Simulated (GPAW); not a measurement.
## In2S2 monolayer in an electric field

Wanted: the out-of-plane polarisability of In2S2 monolayer.

Main program and level: GPAW 26.7.0; GPAW, PAW setups; layer in a repeated cell with vacuum, relaxation of atoms and in-plane cell, in the first sound run; inputs show where later runs differ.

## 1. The starting structure

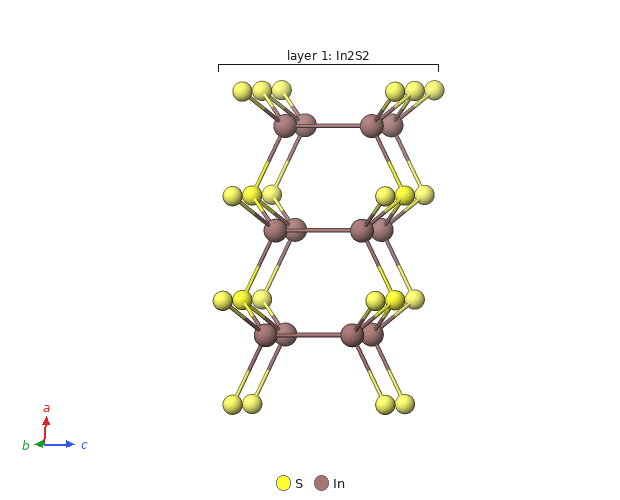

The starting structure, seen from the side, with the c axis across the page (sulfur yellow, indium brown). 2×1×1 cells are drawn. Some periodic images of atoms are drawn too.

The cell holds 4 atoms: 2 S and 2 In. Its edges and angles: a = 3.900 Å, b = 3.900 Å, c = 19.013 Å, α = 90.0°, β = 90.0°, γ = 120.0°. Vacuum lies along c.

## 2. Relaxing the atoms

Forces are removed first; all later runs use this geometry.

File run.py:

```python
import json
import numpy as np
from ase import Atoms
from ase.filters import FrechetCellFilter
from ase.optimize import BFGS
from gpaw import GPAW, PW

slab = Atoms(
    ['S', 'In', 'In', 'S'],
    positions=[
        [-0.00000, 2.25167, 7.00000],
        [0.00000, 0.00000, 8.08628],
        [0.00000, 0.00000, 10.92628],
        [-0.00000, 2.25167, 12.01256]],
    cell=[[3.9, 0.0, 0.0], [-1.95, 3.3775, 0.0], [0.0, 0.0, 19.0126]],
    pbc=[True, True, True])

slab.calc = GPAW(mode=PW(600), xc='PBE', kpts={'size': (9, 9, 1), 'gamma': True},
                 occupations={'name': 'fermi-dirac', 'width': 0.05}, nbands='160%',
                 convergence={'density': 1e-05}, maxiter=200,
                 symmetry={'tolerance': 1e-3}, txt='slab.txt')
result = {}
# The in-plane cell is free; stress needs a cell that repeats along all three vectors
path = []
opt = BFGS(FrechetCellFilter(slab, mask=[1, 1, 0, 0, 0, 1]), maxstep=0.2)
opt.attach(lambda: path.append((slab.get_potential_energy(), slab.positions.tolist(), slab.get_forces().tolist())))
result['relaxed'] = bool(opt.run(fmax=0.02, steps=45))
result['path'] = path
result['cell'] = slab.cell.tolist()
print('in-plane lattice', slab.cell.cellpar().round(4)[[0, 1, 5]])
energy = slab.get_potential_energy()
fermi = slab.calc.get_fermi_level()
v = slab.calc.get_electrostatic_potential().mean((0, 1)) - fermi
n = slab.calc.get_pseudo_density().mean((0, 1))
L = slab.cell[2, 2]
z = np.arange(len(v)) * L / len(v)
low, high = slab.positions[:, 2].min(), slab.positions[:, 2].max()
below, above = np.interp([low - 4.8, high + 4.8], z, v)
slopes = [np.interp(x, z, np.gradient(v, z)) for x in (low - 4.8, high + 4.8)]
eps = np.array([[slab.calc.get_eigenvalues(k, s) for k in range(len(slab.calc.get_ibz_k_points()))]
                for s in range(slab.calc.get_number_of_spins())]) - fermi
top, bottom = eps[eps < 0].max(), eps[eps > 0].min()
dipole = slab.get_dipole_moment()[2]
print(f'energy {energy:.4f} eV, Fermi level {fermi:.4f} eV, dipole {dipole:.5f} e A')
print(f'potential 4.8 A off the faces, from the Fermi level: lower {below:.4f} eV, upper {above:.4f} eV')
print(f'slope of the potential there: lower {slopes[0]:.5f}, upper {slopes[1]:.5f} eV/A')
print(f'nearest levels on the mesh: {top:.4f} and {bottom:.4f} eV')
print('magnetic moment', round(slab.get_magnetic_moment(), 3))
result.update(energy=energy, fermi=fermi, dipole=dipole, below=below, above=above, slopes=slopes, edges=[top, bottom],
              z=z.tolist(), v=v.tolist(), n=n.tolist(), positions=slab.positions.tolist(),
              forces=slab.get_forces(apply_constraint=False).tolist(), moments=slab.get_magnetic_moments().tolist())
json.dump(result, open('result.json', 'w'))
```

The run is started by

```bash
$ OMP_NUM_THREADS=1 OPENBLAS_NUM_THREADS=1 python run.py
```

The log of the run:

```text
Step          Energy          fmax
BFGS:    0      -15.850718        0.737527
BFGS:    1      -15.880320        0.509884
BFGS:    2      -15.910669        0.127226
BFGS:    3      -15.911604        0.125870
BFGS:    4      -15.917788        0.060752
BFGS:    5      -15.917999        0.056719
BFGS:    6      -15.918159        0.049137
BFGS:    7      -15.918406        0.049752
BFGS:    8      -15.918676        0.052083
BFGS:    9      -15.918819        0.026963
BFGS:   10      -15.918862        0.005900
in-plane lattice [  3.9117   3.9117 120.    ]
energy -15.9189 eV, Fermi level -1.1521 eV, dipole -0.00054 e A
potential 4.8 A off the faces, from the Fermi level: lower 5.4390 eV, upper 5.4406 eV
slope of the potential there: lower -0.00043, upper -0.00032 eV/A
nearest levels on the mesh: -0.9132 and 0.7759 eV
magnetic moment 0.0
```

It took 9.7 min on 1 thread of Arm Neoverse V1, shared host; peak memory 0.5 GiB.

Numbers from this step:

* dipole along the normal: -5.39e-4 e·Å
* levels nearest the Fermi level on the mesh: -0.9132, 0.7759 eV from the Fermi level

The electrostatic potential energy of an electron (without an applied field's), less the Fermi level, planar mean oscillates, so the rows of the table below give means over windows of 1 Å about each position, cut where the curve ends. Its maxima inside the range that stand out by 2 % of the span (Å: eV): 7.5: -7.81, 9.5: 2.22, 11.5: -7.81. Its minima: 7.0: -12.6, 8.1: -13.7, 10.9: -13.7, 12.1: -12.6.

Electrostatic potential energy of an electron (without an applied field's), less the Fermi level, planar mean against z; means over each step:

| z (Å) | electrostatic potential energy of an electron (without an applied field's), less the Fermi level, planar mean (eV) |
| --- | --- |
| 0 | 5.44 |
| 1 | 5.44 |
| 2 | 5.44 |
| 3 | 5.44 |
| 4 | 5.43 |
| 5 | 5.30 |
| 6 | 2.48 |
| 7 | -9.37 |
| 8 | -11.1 |
| 9 | -0.837 |
| 10 | -0.712 |
| 11 | -11.1 |
| 12 | -9.43 |
| 13 | 2.39 |
| 14 | 5.29 |
| 15 | 5.43 |
| 16 | 5.44 |
| 17 | 5.44 |
| 18 | 5.44 |

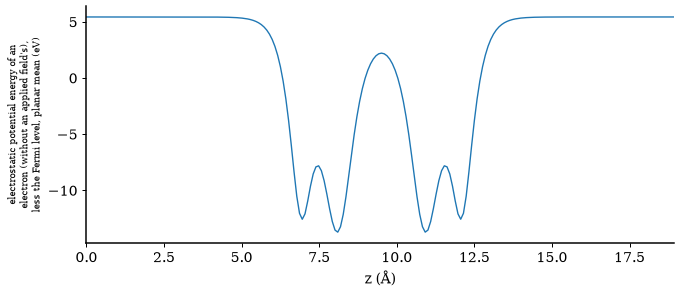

Electrostatic potential energy of an electron (without an applied field's), less the Fermi level, planar mean against z.

The pseudo valence density, planar mean by z:

| z (Å) | pseudo valence density, planar mean (e/Å³) |
| --- | --- |
| 3 | 1.2e-5 |
| 4 | 2.4e-4 |
| 5 | 0.00518 |
| 6 | 0.105 |
| 7 | 0.324 |
| 8 | 0.988 |
| 9 | 0.133 |
| 10 | 0.130 |
| 11 | 0.997 |
| 12 | 0.327 |
| 13 | 0.109 |
| 14 | 0.00539 |
| 15 | 2.5e-4 |
| 16 | 1.2e-5 |

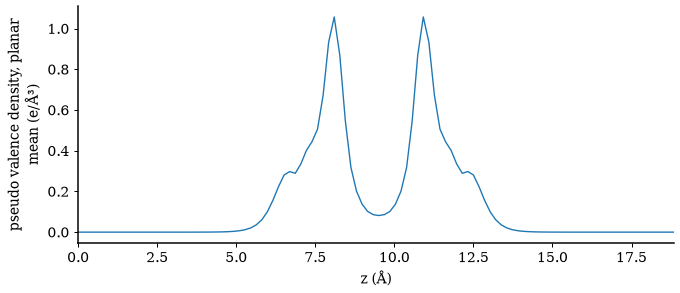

Pseudo valence density, planar mean, plotted against z.

The relaxation lowered the energy of the cell by 0.0681 eV (energies extrapolated to zero smearing; the optimiser's log prints free energies). The largest force left on a free atom is 0.0059 eV/Å.

## 3. The slab's potential

With the geometry fixed, the planar mean of the potential gives the vacuum level on each side.

This step: GPAW, PAW setups; slab in vacuum (GPAW 26.7.0).

The cell differs from the one that the last finished run ended in (c 19.013 → 19.177 Å).

run.py, as its differences from that of step 2:

```diff
@@ -3,4 +3,2 @@
 from ase import Atoms
-from ase.filters import FrechetCellFilter
-from ase.optimize import BFGS
 from gpaw import GPAW, PW
@@ -10,22 +8,15 @@
     positions=[
-        [-0.00000, 2.25167, 7.00000],
-        [0.00000, 0.00000, 8.08628],
-        [0.00000, 0.00000, 10.92628],
-        [-0.00000, 2.25167, 12.01256]],
-    cell=[[3.9, 0.0, 0.0], [-1.95, 3.3775, 0.0], [0.0, 0.0, 19.0126]],
-    pbc=[True, True, True])
+        [-0.00000, 2.25842, 7.00000],
+        [0.00000, -0.00000, 8.17841],
+        [-0.00000, 0.00000, 10.99807],
+        [-0.00000, 2.25842, 12.17648]],
+    cell=[[3.91168, -0.0, 0.0], [-1.95584, 3.38762, 0.0], [0.0, 0.0, 19.1765]],
+    pbc=[True, True, False])
 
-slab.calc = GPAW(mode=PW(600), xc='PBE', kpts={'size': (9, 9, 1), 'gamma': True},
+slab.calc = GPAW(mode=PW(400), xc='PBE', kpts={'size': (9, 9, 1), 'gamma': True},
                  occupations={'name': 'fermi-dirac', 'width': 0.05}, nbands='160%',
                  convergence={'density': 1e-05}, maxiter=200,
+                 poissonsolver={'dipolelayer': 'xy'},
                  symmetry={'tolerance': 1e-3}, txt='slab.txt')
 result = {}
-# The in-plane cell is free; stress needs a cell that repeats along all three vectors
-path = []
-opt = BFGS(FrechetCellFilter(slab, mask=[1, 1, 0, 0, 0, 1]), maxstep=0.2)
-opt.attach(lambda: path.append((slab.get_potential_energy(), slab.positions.tolist(), slab.get_forces().tolist())))
-result['relaxed'] = bool(opt.run(fmax=0.02, steps=45))
-result['path'] = path
-result['cell'] = slab.cell.tolist()
-print('in-plane lattice', slab.cell.cellpar().round(4)[[0, 1, 5]])
 energy = slab.get_potential_energy()
```

The log of the run:

```text
energy -15.6065 eV, Fermi level -1.1910 eV, dipole -0.00035 e A
potential 4.8 A off the faces, from the Fermi level: lower 5.4416 eV, upper 5.4452 eV
slope of the potential there: lower -0.00015, upper 0.00015 eV/A
nearest levels on the mesh: -0.9111 and 0.7749 eV
magnetic moment 0.0
```

Wall time 32 s (1 thread); peak memory 0.22 GiB.

Numbers from this step:

| Item | Value |
| --- | --- |
| dipole along the normal | -3.53e-4 e·Å |
| levels nearest the Fermi level on the mesh | -0.9111, 0.7749 eV from the Fermi level |
| upper work function | 5.445 eV |
| lower work function | 5.442 eV |
| upper ionisation energy | 6.356 eV |

The electrostatic potential energy of an electron (without an applied field's), less the Fermi level, planar mean oscillates, so the rows of the table below give means over windows of 1 Å about each position, cut where the curve ends. Its maxima inside the range that stand out by 2 % of the span (Å: eV): 7.6: -7.81, 9.6: 2.22, 11.6: -7.81. Its minima: 7.0: -12.6, 8.2: -13.6, 11.0: -13.6, 12.1: -12.6.

Electrostatic potential energy of an electron (without an applied field's), less the Fermi level, planar mean against z; means over each step:

| z (Å) | electrostatic potential energy of an electron (without an applied field's), less the Fermi level, planar mean (eV) |
| --- | --- |
| 0 | 5.44 |
| 1 | 5.44 |
| 2 | 5.44 |
| 3 | 5.44 |
| 4 | 5.44 |
| 5 | 5.33 |
| 6 | 3.12 |
| 7 | -8.94 |
| 8 | -11.1 |
| 9 | -1.72 |
| 10 | -0.0152 |
| 11 | -11.0 |
| 12 | -9.67 |
| 13 | 1.56 |
| 14 | 5.26 |
| 15 | 5.44 |
| 16 | 5.44 |
| 17 | 5.45 |
| 18 | 5.45 |
| 19 | 5.44 |

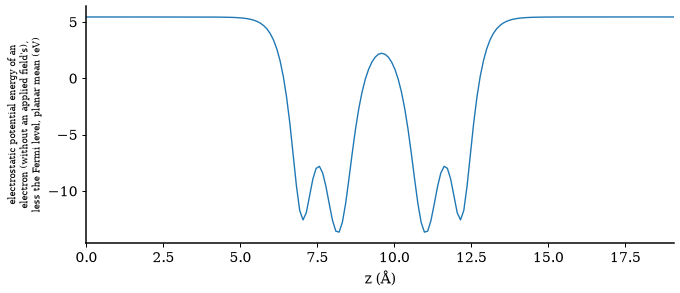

Electrostatic potential energy of an electron (without an applied field's), less the Fermi level, planar mean against z.

Table of pseudo valence density, planar mean by z:

| z (Å) | pseudo valence density, planar mean (e/Å³) |
| --- | --- |
| 3 | 9.6e-6 |
| 4 | 1.9e-4 |
| 5 | 0.00409 |
| 6 | 0.0851 |
| 7 | 0.301 |
| 8 | 0.906 |
| 9 | 0.160 |
| 10 | 0.112 |
| 11 | 1.00 |
| 12 | 0.358 |
| 13 | 0.134 |
| 14 | 0.00704 |
| 15 | 3.3e-4 |
| 16 | 1.6e-5 |

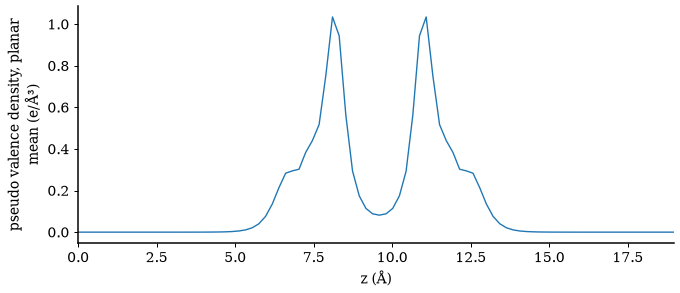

Pseudo valence density, planar mean, plotted against z.

The layer is gapped, so the Fermi level lies somewhere inside the gap, set by smearing and numerics, and these work functions are no property of the material; the band edges below the vacuum level are. The potential is flat to 1.5e-4 eV/Å where it is read, so the vacuum is wide enough.

## 4. Field on

A uniform field along the normal polarises the slab; the atoms stay fixed, so this is the electronic response alone.

run.py, as its differences from that of step 3:

```diff
@@ -4,2 +4,3 @@
 from gpaw import GPAW, PW
+from gpaw.external import ConstantElectricField
 
@@ -19,2 +20,3 @@
                  poissonsolver={'dipolelayer': 'xy'},
+                 external=ConstantElectricField(-0.2, [0, 0, 1]),
                  symmetry={'tolerance': 1e-3}, txt='slab.txt')
```

The log of the run:

```text
energy -15.6164 eV, Fermi level -1.1931 eV, dipole -0.09943 e A
potential 4.8 A off the faces, from the Fermi level: lower 4.7677 eV, upper 6.1254 eV
slope of the potential there: lower -0.00013, upper 0.00020 eV/A
nearest levels on the mesh: -0.9105 and 0.7749 eV
magnetic moment 0.0
```

Run time: 96 s. Hardware: 1 thread; peak memory 0.33 GiB.

This step gave:

* dipole along the normal: -0.09943 e·Å
* levels nearest the Fermi level on the mesh: -0.9105, 0.7749 eV from the Fermi level
* potential below the slab, the applied field's own ramp left out: 4.768 eV from the Fermi level
* potential above the slab, the applied field's own ramp left out: 6.125 eV from the Fermi level

The electrostatic potential energy of an electron (without an applied field's), less the Fermi level, planar mean oscillates, so the rows of the table below give means over windows of 1 Å about each position, cut where the curve ends. Its maxima inside the range that stand out by 2 % of the span (Å: eV): 7.6: -8.18, 9.6: 2.22, 11.6: -7.44, 18.6: 6.13. Its minima: 7.0: -13.0, 8.2: -13.9, 11.0: -13.4, 12.1: -12.1.

Table of electrostatic potential energy of an electron (without an applied field's), less the Fermi level, planar mean by z; means over each step:

| z (Å) | electrostatic potential energy of an electron (without an applied field's), less the Fermi level, planar mean (eV) |
| --- | --- |
| 0 | 5.02 |
| 1 | 4.77 |
| 2 | 4.77 |
| 3 | 4.77 |
| 4 | 4.76 |
| 5 | 4.67 |
| 6 | 2.50 |
| 7 | -9.41 |
| 8 | -11.3 |
| 9 | -1.83 |
| 10 | 0.0615 |
| 11 | -10.7 |
| 12 | -9.23 |
| 13 | 2.16 |
| 14 | 5.92 |
| 15 | 6.11 |
| 16 | 6.12 |
| 17 | 6.13 |
| 18 | 6.13 |
| 19 | 6.01 |

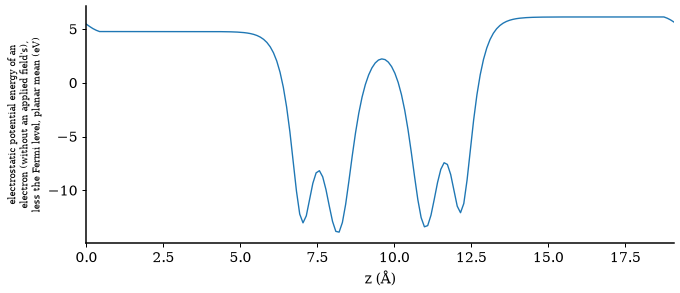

Electrostatic potential energy of an electron (without an applied field's), less the Fermi level, planar mean against z.

The dipole is now -0.0994 e Å, against -3.5e-4 in the run without a field.

## 5. Field on

run.py, as its differences from that of step 4:

```diff
@@ -20,3 +20,3 @@
                  poissonsolver={'dipolelayer': 'xy'},
-                 external=ConstantElectricField(-0.2, [0, 0, 1]),
+                 external=ConstantElectricField(-0.1, [0, 0, 1]),
                  symmetry={'tolerance': 1e-3}, txt='slab.txt')
```

The log of the run:

```text
energy -15.6089 eV, Fermi level -1.1915 eV, dipole -0.04971 e A
potential 4.8 A off the faces, from the Fermi level: lower 5.1047 eV, upper 5.7836 eV
slope of the potential there: lower -0.00015, upper 0.00018 eV/A
nearest levels on the mesh: -0.9111 and 0.7748 eV
magnetic moment 0.0
```

It took 96 s on 1 thread; peak memory 0.33 GiB.

Numbers from this step:

```
dipole along the normal                                         : -0.04971 e·Å
levels nearest the Fermi level on the mesh                      : -0.9111, 0.7748 eV from the Fermi level
potential below the slab, the applied field's own ramp left out : 5.105 eV from the Fermi level
potential above the slab, the applied field's own ramp left out : 5.784 eV from the Fermi level
```

The electrostatic potential energy of an electron (without an applied field's), less the Fermi level, planar mean oscillates, so the rows of the table below give means over windows of 1 Å about each position, cut where the curve ends. Its maxima inside the range that stand out by 2 % of the span (Å: eV): 7.6: -8.00, 9.6: 2.22, 11.6: -7.62. Its minima: 7.0: -12.8, 8.2: -13.8, 11.0: -13.5, 12.1: -12.3.

The electrostatic potential energy of an electron (without an applied field's), less the Fermi level, planar mean by z; means over each step:

| z (Å) | electrostatic potential energy of an electron (without an applied field's), less the Fermi level, planar mean (eV) |
| --- | --- |
| 0 | 5.23 |
| 1 | 5.10 |
| 2 | 5.10 |
| 3 | 5.10 |
| 4 | 5.10 |
| 5 | 5.00 |
| 6 | 2.81 |
| 7 | -9.17 |
| 8 | -11.2 |
| 9 | -1.77 |
| 10 | 0.0229 |
| 11 | -10.8 |
| 12 | -9.45 |
| 13 | 1.86 |
| 14 | 5.59 |
| 15 | 5.77 |
| 16 | 5.78 |
| 17 | 5.78 |
| 18 | 5.78 |
| 19 | 5.73 |

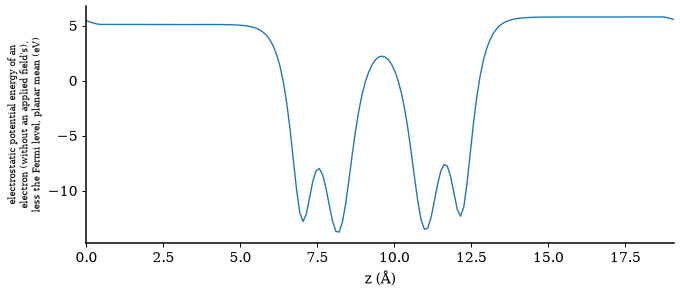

Electrostatic potential energy of an electron (without an applied field's), less the Fermi level, planar mean, plotted against z.

The dipole is now -0.0497 e Å, against -3.5e-4 in the run without a field.

## 6. In a field

run.py, as its differences from that of step 5:

```diff
@@ -20,3 +20,3 @@
                  poissonsolver={'dipolelayer': 'xy'},
-                 external=ConstantElectricField(-0.1, [0, 0, 1]),
+                 external=ConstantElectricField(-0.05, [0, 0, 1]),
                  symmetry={'tolerance': 1e-3}, txt='slab.txt')
```

The log of the run:

```text
energy -15.6071 eV, Fermi level -1.1908 eV, dipole -0.02486 e A
potential 4.8 A off the faces, from the Fermi level: lower 5.2736 eV, upper 5.6130 eV
slope of the potential there: lower -0.00015, upper 0.00017 eV/A
nearest levels on the mesh: -0.9114 and 0.7745 eV
magnetic moment 0.0
```

The job ended after 95 s (1 thread; peak memory 0.33 GiB).

The electrostatic potential energy of an electron (without an applied field's), less the Fermi level, planar mean oscillates, so the rows of the table below give means over windows of 1 Å about each position, cut where the curve ends. Its maxima inside the range that stand out by 2 % of the span (Å: eV): 7.6: -7.90, 9.6: 2.22, 11.6: -7.72. Its minima: 7.0: -12.7, 8.2: -13.7, 11.0: -13.6, 12.1: -12.4.

Table of electrostatic potential energy of an electron (without an applied field's), less the Fermi level, planar mean by z; means over each step:

| z (Å) | electrostatic potential energy of an electron (without an applied field's), less the Fermi level, planar mean (eV) |
| --- | --- |
| 0 | 5.34 |
| 1 | 5.27 |
| 2 | 5.27 |
| 3 | 5.27 |
| 4 | 5.27 |
| 5 | 5.16 |
| 6 | 2.96 |
| 7 | -9.05 |
| 8 | -11.1 |
| 9 | -1.75 |
| 10 | 0.00348 |
| 11 | -10.9 |
| 12 | -9.56 |
| 13 | 1.71 |
| 14 | 5.42 |
| 15 | 5.60 |
| 16 | 5.61 |
| 17 | 5.61 |
| 18 | 5.61 |
| 19 | 5.58 |

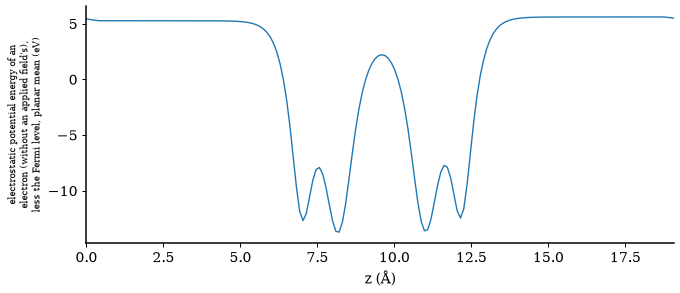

Electrostatic potential energy of an electron (without an applied field's), less the Fermi level, planar mean, plotted against z.

## 7. Field on

run.py, as its differences from that of step 6:

```diff
@@ -20,3 +20,3 @@
                  poissonsolver={'dipolelayer': 'xy'},
-                 external=ConstantElectricField(-0.05, [0, 0, 1]),
+                 external=ConstantElectricField(0.05, [0, 0, 1]),
                  symmetry={'tolerance': 1e-3}, txt='slab.txt')
```

The log of the run:

```text
energy -15.6071 eV, Fermi level -1.1908 eV, dipole 0.02486 e A
potential 4.8 A off the faces, from the Fermi level: lower 5.6130 eV, upper 5.2736 eV
slope of the potential there: lower -0.00017, upper 0.00015 eV/A
nearest levels on the mesh: -0.9114 and 0.7745 eV
magnetic moment 0.0
```

Wall time 95 s (1 thread); peak memory 0.33 GiB.

The electrostatic potential energy of an electron (without an applied field's), less the Fermi level, planar mean oscillates, so the rows of the table below give means over windows of 1 Å about each position, cut where the curve ends. Its maxima inside the range that stand out by 2 % of the span (Å: eV): 7.6: -7.72, 9.6: 2.22, 11.6: -7.90. Its minima: 7.0: -12.4, 8.2: -13.6, 11.0: -13.7, 12.1: -12.7.

The electrostatic potential energy of an electron (without an applied field's), less the Fermi level, planar mean by z; means over each step:

| z (Å) | electrostatic potential energy of an electron (without an applied field's), less the Fermi level, planar mean (eV) |
| --- | --- |
| 0 | 5.55 |
| 1 | 5.61 |
| 2 | 5.61 |
| 3 | 5.61 |
| 4 | 5.61 |
| 5 | 5.50 |
| 6 | 3.27 |
| 7 | -8.82 |
| 8 | -11.0 |
| 9 | -1.69 |
| 10 | -0.0347 |
| 11 | -11.0 |
| 12 | -9.79 |
| 13 | 1.41 |
| 14 | 5.09 |
| 15 | 5.26 |
| 16 | 5.27 |
| 17 | 5.27 |
| 18 | 5.27 |
| 19 | 5.30 |

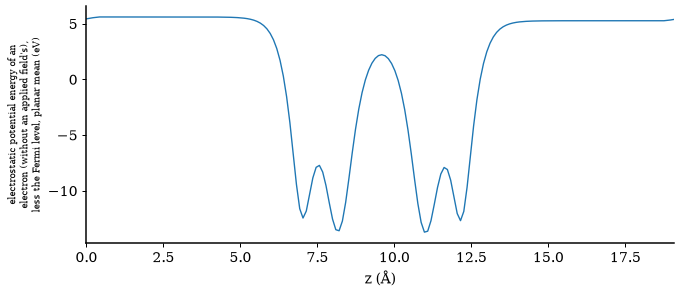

Electrostatic potential energy of an electron (without an applied field's), less the Fermi level, planar mean, plotted against z.

(Part 1 of 2 ends here.)

[Logs are printed without paths, hosts, clocks, repeated set-up lines and the standing remarks that a program may print on its own settings, such as how far it seeks lower states.]

[Hosts, paths, dates, database ids (printed as entryN), source tags and the programs' standing remarks are cut or masked in the printed files.]
